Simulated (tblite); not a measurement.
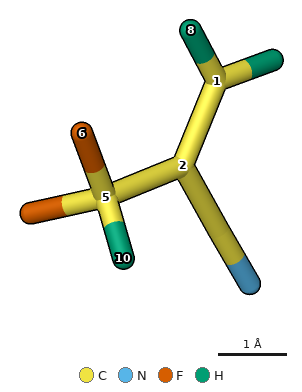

Starting structure of C4H3F2N. A stick model, seen from a free direction.

The calculation used GFN2-xTB geometry optimisation, gas phase in tblite 0.8.0.

```xyz
10

C     1.3395    0.1964   -0.5466
C     0.1092    0.2681    0.0160
C    -0.3105    1.4678    0.6426
N    -0.6854    2.4696    1.1104
C    -0.8586   -0.8761    0.0520
F    -0.4128   -1.9389   -0.6806
F    -1.0409   -1.3321    1.3066
H     1.6865   -0.7085   -1.0182
H     2.0166    1.0437   -0.5454
H    -1.8347   -0.5852   -0.3591
```

What does the optimiser find from here?

The largest move after the best rigid fit is that of F7, 0.16 Å. By element the largest moves are F 0.16 Å, H 0.14 Å, N 0.08 Å, C 0.07 Å. Among the contacts that change: C1–C2 1.355 → 1.330 Å, C3–N4 1.167 → 1.145 Å, C2–C5 1.499 → 1.514 Å, C5–F6 1.366 → 1.351 Å. Among the angles between lasting bonds that change: C1–C2–C3 119.8° → 122.3°, C2–C3–N4 177.1° → 179.5°. Over 54 geometry steps the energy falls by 1.50 kcal/mol.

Final geometry:

```xyz
10

C     1.3515    0.1774   -0.5067
C     0.1290    0.2868    0.0062
C    -0.3445    1.4918    0.5832
N    -0.7344    2.4657    1.0417
C    -0.8552   -0.8630    0.0422
F    -0.4807   -1.8546   -0.7956
F    -0.8994   -1.4080    1.2834
H     1.6902   -0.7485   -0.9404
H     2.0318    1.0117   -0.5111
H    -1.8795   -0.5545   -0.2252
```

After the run, drawn alike:

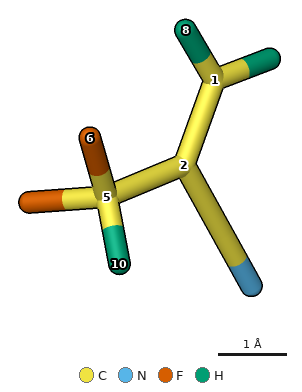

Timing: the GFN2-xTB geometry optimisation behind this (10 atoms in its input) took 0.62 s of wall time on one thread of Intel Xeon at 2.5 GHz, with a peak memory of 0.18 GiB. The host was shared with other jobs, which can slow a run.
